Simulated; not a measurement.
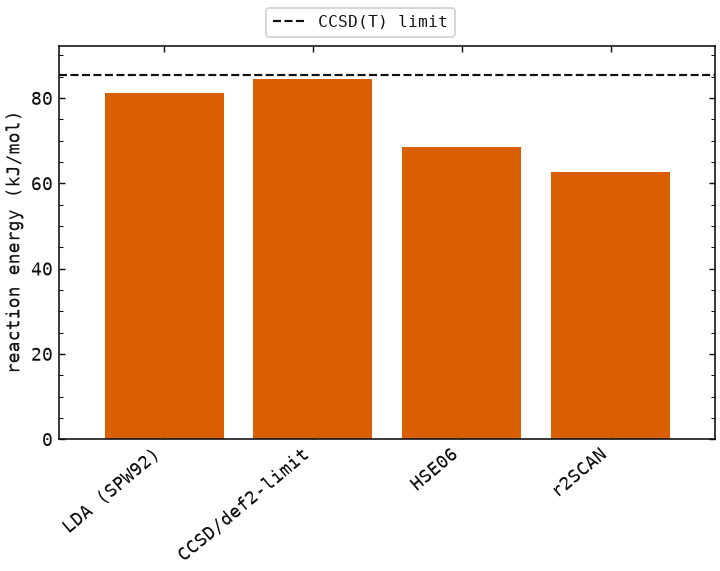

Electronic reaction energy of GaHOCl₂ ([OH][Ga]([Cl])[Cl]) + Cl ([Cl]) [doublet] → GaOCl₂ ([O][Ga]([Cl])[Cl]) [doublet] + HCl (Cl) (SMILES in brackets) at several levels (functionals in def2-TZVPP unless a basis is named), isolated molecules at PBE0-D4 triple-zeta geometries, minima by their frequencies, no zero-point or thermal terms. The line is frozen-core CCSD(T) at the basis limit (MP2 extrapolated from triple and quadruple zeta, plus CCSD(T) less MP2 in a smaller set).

**Which level comes closest to the line (CCSD(T) limit), and which misses most?**

Closest CCSD/def2-limit (84.6 kJ/mol), against 85.5 kJ/mol; farthest r2SCAN (62.8 kJ/mol).

**Give the values.**

```csv
level,kJ/mol,less CCSD(T) limit
LDA (SPW92),81.3,−4.2
CCSD/def2-limit,84.6,−0.9
HSE06,68.5,−17.0
r2SCAN,62.8,−22.7
CCSD(T) limit,85.5,0.0
```

Note: no scalar relativity up to krypton; outer-core shells are correlated without core-valence functions, which makes the correlated values less sure.
